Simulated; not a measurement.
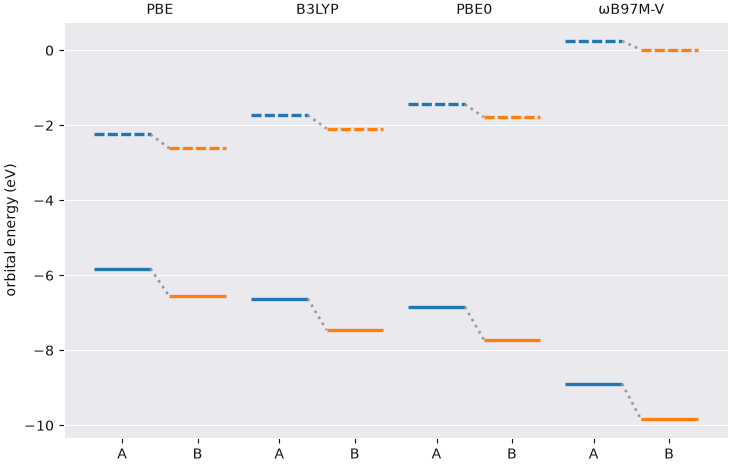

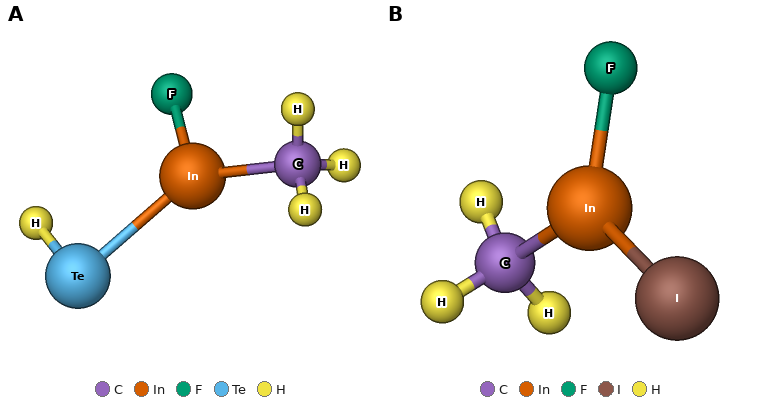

One change: A, CH₄FInTe (SMILES [CH3][In]([F])[TeH]), becomes B, CH₃FIIn (SMILES [CH3][In]([F])[I]). TeH on In is replaced by I. HOMO (solid) and LUMO (dashed) computed in def2-TZVPP at PBE0-D4/def2-TZVP geometries, both minima by their frequencies, gas phase. Empty levels above zero depend strongly on the basis.

What does the change do to HOMO and LUMO?

PBE: the HOMO falls by 0.74 eV, the LUMO falls by 0.37 eV, and the separation goes from 3.58 to 3.95 eV. B3LYP: the HOMO falls by 0.83 eV, the LUMO falls by 0.36 eV, and the separation goes from 4.90 to 5.37 eV. PBE0: the HOMO falls by 0.87 eV, the LUMO falls by 0.34 eV, and the separation goes from 5.40 to 5.93 eV. ωB97M-V: the HOMO falls by 0.95 eV, the LUMO falls by 0.23 eV, and the separation goes from 9.14 to 9.86 eV.

Do the functionals agree on the effect?

They agree on the direction for both levels; the HOMO shift lies between −0.95 and −0.74 eV and the LUMO shift between −0.37 and −0.23 eV, while the separations themselves differ by up to 5.9 eV between functionals.

Note: core potentials past krypton; spin-orbit coupling is left out, and with In, Te and I it can shift these values.
